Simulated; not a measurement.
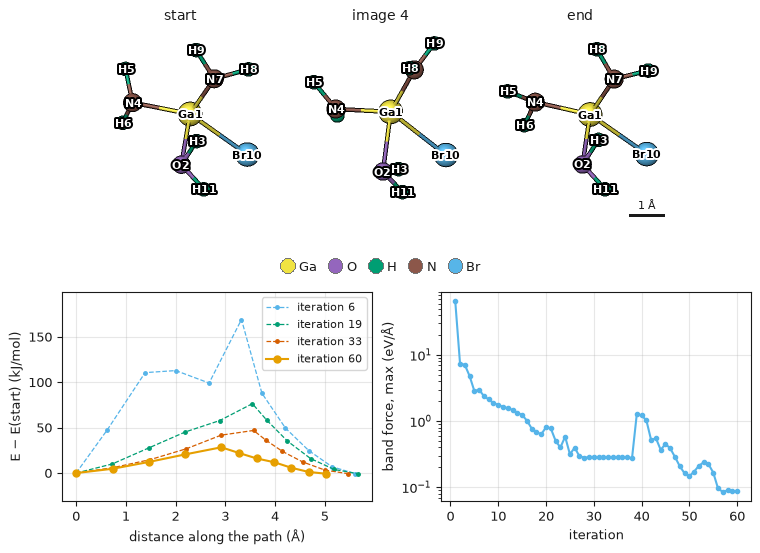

A nudged-elastic-band calculation for GaN$_{2}$H$_{6}$OBr. Images are numbered from 0 (start) to 10 (end). The plot follows the band through its iterations. A ball-and-stick model, seen from a free direction.

These are results of an electronic-structure code, RKS PBE0-D4/def2-SVP, not measurements. Run with 9 movable images; climbing image from the first iteration; force threshold 0.05 eV/Å; iteration limit 60; optimiser FIRE; starting path through a guess of the saddle point.

How did the profile develop, and is the result final?

The result isn't final. The band hadn't converged when the run stopped after 60 iterations. The largest component of the band force went from 65 to 0.087 eV/Å. The barrier read from it is provisional, though the highest image hardly moved in the last two iterations. The first iteration put the highest image at 1338.6 kJ/mol. The energy climbs by 28.4 kJ/mol to image 4 and then falls by 29.1 kJ/mol, so the end point sits at −0.7 kJ/mol.

Timing: a run of the PBE0-D4/def2-SVP path search behind this (11 atoms in its input) lasted 22 min of wall time on 4 threads of Arm Neoverse V2, with a peak memory of 0.41 GiB. The host was shared, so the time is rough. The program was a development build.
